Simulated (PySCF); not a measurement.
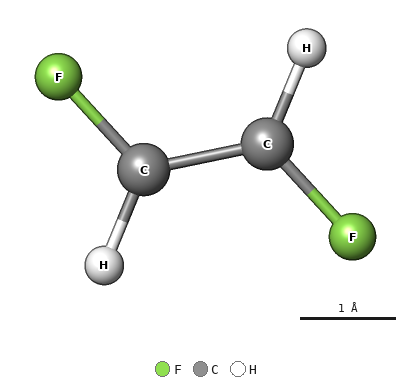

*The structure (ball-and-stick view, seen on its broad side).*

**Run report: C2H2F2, NMR shielding calculation**

C2H2F2 (trans-1,2-difluoroethene), computed with GIAO PBE0/pcSseg-1 NMR shielding, non-relativistic, IEF-PCM dimethylsulfoxide (PySCF 2.14.0).

The geometry comes from this level: PBE0-D3(BJ)/def2-SVP. It belongs to a series of runs on one base structure; here: solvent dimethylsulfoxide.

Output:
```
coarse grid: 5584 points
cycle   1  E = -276.6763094112  dE =  4.976e-01  |g| = 4.898e-01  |ddm| = 2.085e+00
cycle   2  E = -276.6503607045  dE =  2.595e-02  |g| = 6.546e-01  |ddm| = 5.811e-01
cycle   3  E = -276.7112856744  dE = -6.092e-02  |g| = 4.924e-02  |ddm| = 3.705e-01
cycle   4  E = -276.7116928810  dE = -4.072e-04  |g| = 6.506e-03  |ddm| = 2.702e-02
cycle   5  E = -276.7117020456  dE = -9.165e-06  |g| = 2.590e-03  |ddm| = 6.436e-03
final grid: 56368 points
cycle   6  E = -276.7480296802  dE = -2.054e-05  |g| = 3.642e-03  |ddm| = 1.158e-02
cycle   7  E = -276.7480276752  dE =  2.005e-06  |g| = 5.258e-03  |ddm| = 4.746e-03
cycle   8  E = -276.7480318889  dE = -4.214e-06  |g| = 1.681e-04  |ddm| = 2.630e-03
cycle   9  E = -276.7480318936  dE = -4.704e-09  |g| = 7.480e-05  |ddm| = 1.755e-04
cycle  10  E = -276.7480318949  dE = -1.224e-09  |g| = 1.042e-05  |ddm| = 5.671e-05
cycle  11  E = -276.7480318949  dE = -2.092e-11  |g| = 9.033e-07  |ddm| = 6.354e-06
```

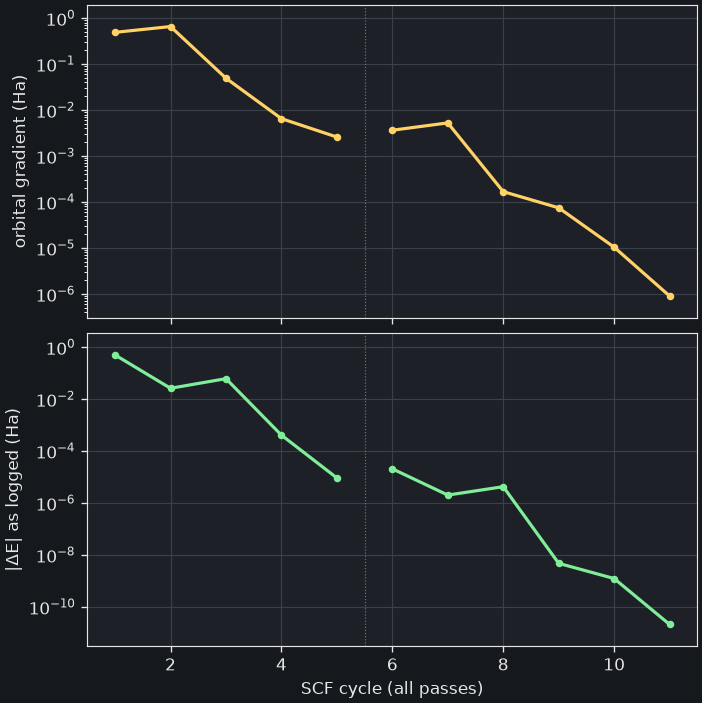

*Convergence of the self-consistent field: orbital gradient and size of the energy change against the SCF cycle. The dotted line marks the change from a coarse to the final integration grid.*

The first 5 cycles use a coarse grid, the final grid takes over at cycle 6, and the field converges after 11 cycles in all.

```
converged SCF energy = -276.7480318949

GIAO shielding tensors (ppm)
atom      isotropic    diamagn.    paramagn.     s11        s22        s33       span
  0 F      369.592     471.511    -101.919    292.748    365.883    450.144    157.396
  1 C       30.367     251.111    -220.744    -55.663     60.617     86.148    141.811
  2 C       30.336     251.078    -220.741    -55.688     60.579     86.118    141.805
  3 F      369.517     471.548    -102.031    292.693    365.725    450.134    157.440
  4 H       23.505      28.407      -4.901     22.129     22.159     26.228      4.099
  5 H       23.506      28.400      -4.894     22.126     22.159     26.234      4.107
```

The run was set up as follows.

Input file:
```
{"job": {"kind": "nmr", "xc": "PBE0", "basis": "pcSseg-1", "solvent": "dimethylsulfoxide", "pop": false}, "charge": 0, "multiplicity": 1}
F      1.359622    -1.038406    -0.456494
C      0.646646     0.044139    -0.168104
C     -0.639570    -0.053262     0.151587
F     -1.352402     1.028519     0.443552
H      1.194436     0.989035    -0.214547
H     -1.186778    -0.998398     0.200010
```

The first line tells a small driver script what to run in PySCF; the rest is the geometry in Å.

Launch command:
```bash
OMP_NUM_THREADS=1 python <driver script> task.json out
```

Summary:

| quantity | value |
| --- | --- |
| outcome | converged |
| total energy | −276.748032 hartree |
| HOMO | −7.36 eV |
| LUMO | 0.55 eV |
| dipole moment | 0.00 D |
| isotropic shielding, F | 369.5 to 369.6 ppm |
| isotropic shielding, C | 30.3 ppm |
| isotropic shielding, H | 23.5 ppm |
| hardware | 1 CPU thread, shared host |
| wall time | 7.1 s |
| peak memory | 0.38 GiB |

Hardware used: one thread of Intel Xeon at 2.5 GHz. The machine was shared with other jobs.
